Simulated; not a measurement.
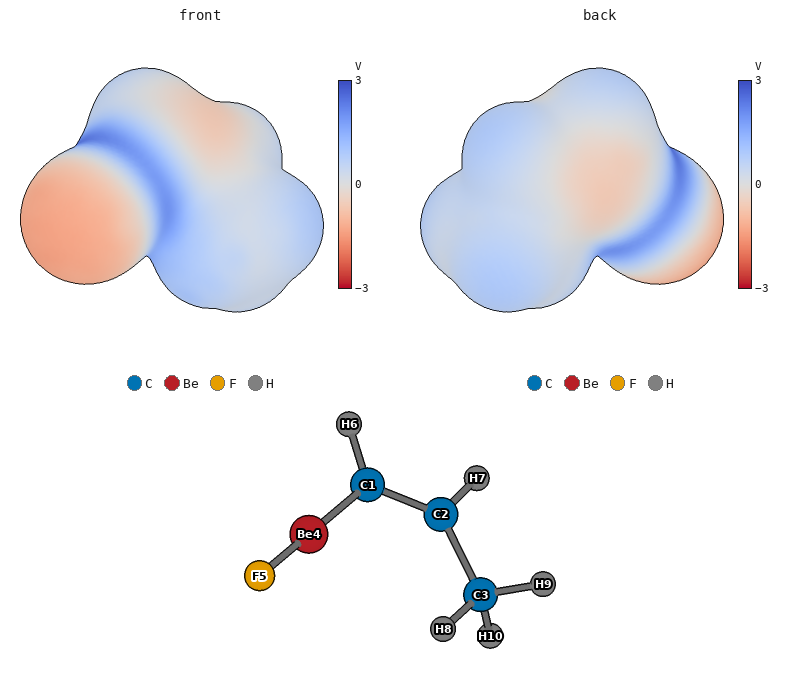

*C₃H₅BeF. The molecular electrostatic potential painted on the density surface at 0.002 e/bohr³, seen at a tilt and from behind; the colour scale runs from red (negative) to blue (positive). The bare structure is drawn below in the same view.*

Geometry: r2SCAN-D4/def2-SVP.

All numbers below come from an electronic-structure code, the program, isolated molecule in a Gaussian basis; Kohn-Sham density functional theory, functional PBE0.

Input

```
crystal:
  periodic: [false, false, false]
  atoms:
    - {symbol: C, position_ang: [-1.891974, 0.260057, 0.515439]}
    - {symbol: C, position_ang: [-1.560311, 0.493034, -0.774017]}
    - {symbol: C, position_ang: [-0.855962, -0.465447, -1.679919]}
    - {symbol: Be, position_ang: [-1.559329, -1.159872, 1.309276]}
    - {symbol: F, position_ang: [-1.281208, -2.349597, 1.976241]}
    - {symbol: H, position_ang: [-2.408907, 1.095361, 1.014054]}
    - {symbol: H, position_ang: [-1.811768, 1.460088, -1.239736]}
    - {symbol: H, position_ang: [-0.620319, -1.420137, -1.178749]}
    - {symbol: H, position_ang: [0.089250, -0.036727, -2.056582]}
    - {symbol: H, position_ang: [-1.465443, -0.691363, -2.572461]}
basis:
  gaussian:
    orbitals: def2-TZVPD
output: {forces: true, orbitals: {seedname: orbitals}}
hamiltonian:
  xc: pbe0
```

Command:

```sh
dft run input.yaml --threads 2 --pin off --max-ram 4350MiB --events-out events.jsonl --progress --plain --runs-dir runs
```

Q: Describe the electrostatic potential map.

A: The most negative region (about −1.3 V) lies over F5, the most positive (about +2.3 V) over Be4.

Time and hardware: the run behind this (10 atoms in its input) took 6.9 s (wall time) on 2 threads of Arm Neoverse V1. The host was shared with other jobs. The program was a development build.
